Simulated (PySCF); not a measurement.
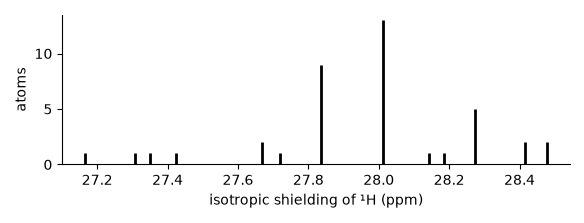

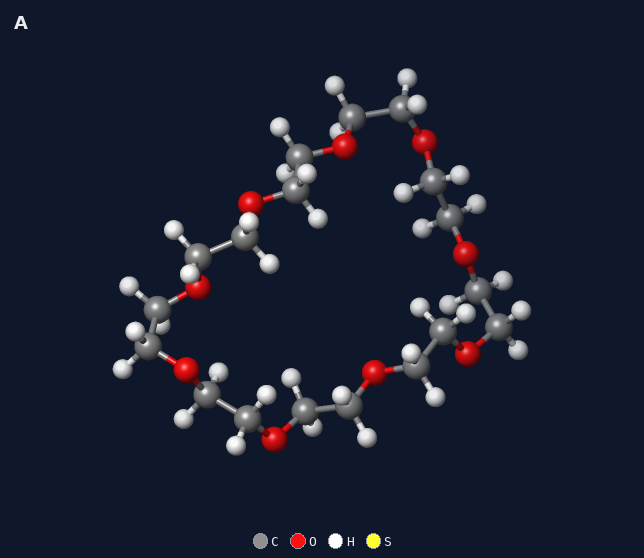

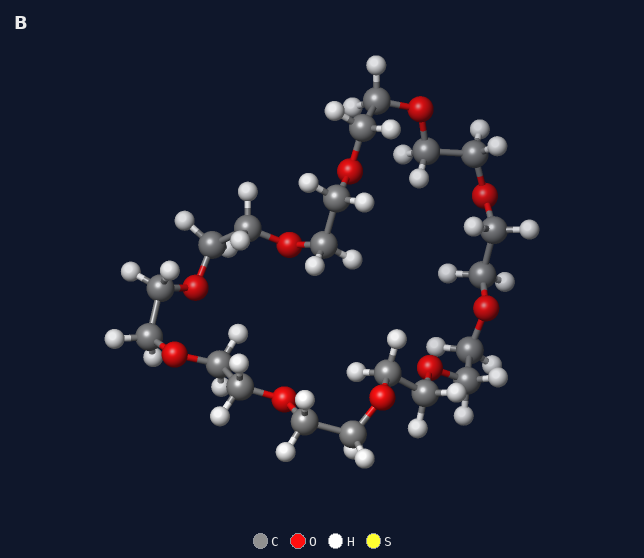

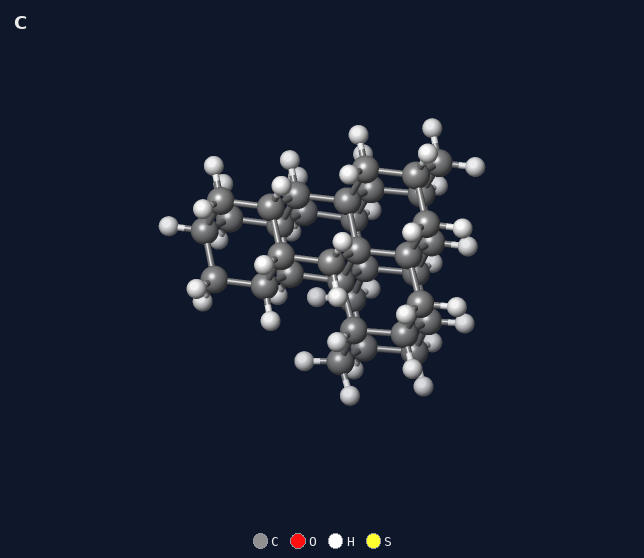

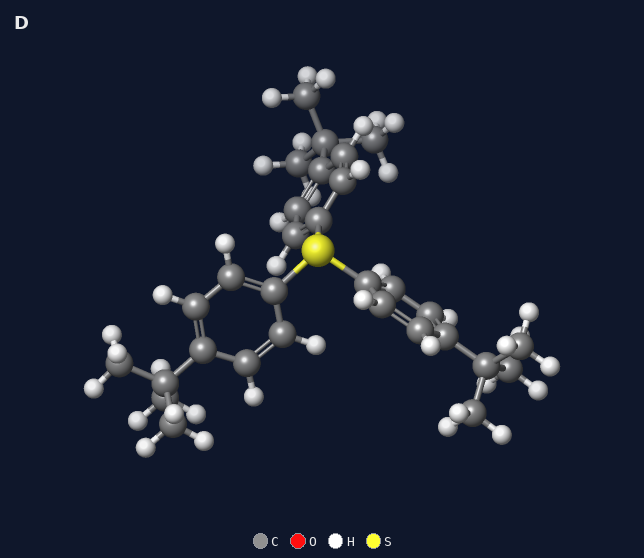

The sticks are computed shieldings of one of the molecules, for one fixed geometry (GFN2-xTB) with near-equal lines merged to their mean. Low shielding means a high chemical shift. Method: GIAO KT3/pcSseg-1 NMR shielding, non-relativistic, gas phase (PySCF 2.14.0).

Match the spectrum to a structure.

B, `C1COCCOCCOCCOCCOCCOCCOCCOCCOCCO1`. Its 40 H atoms give lines at 27.17, 27.31, 27.35, 27.42, 27.67 (2 atoms), 27.72, 27.84 (9 atoms), 28.01 (13 atoms), 28.14, 28.19, 28.27 (5 atoms), 28.42 (2 atoms), 28.48 (2 atoms) ppm.

Run times: 4 timed runs behind this (KT3/pcSseg-1 NMR shielding; inputs of 63 to 74 atoms) took 35 s to 3.9 min of wall time each, on 2 threads of Arm Neoverse N1 or Intel Xeon 6975P-C. The hosts were shared with other jobs, which can slow a run.
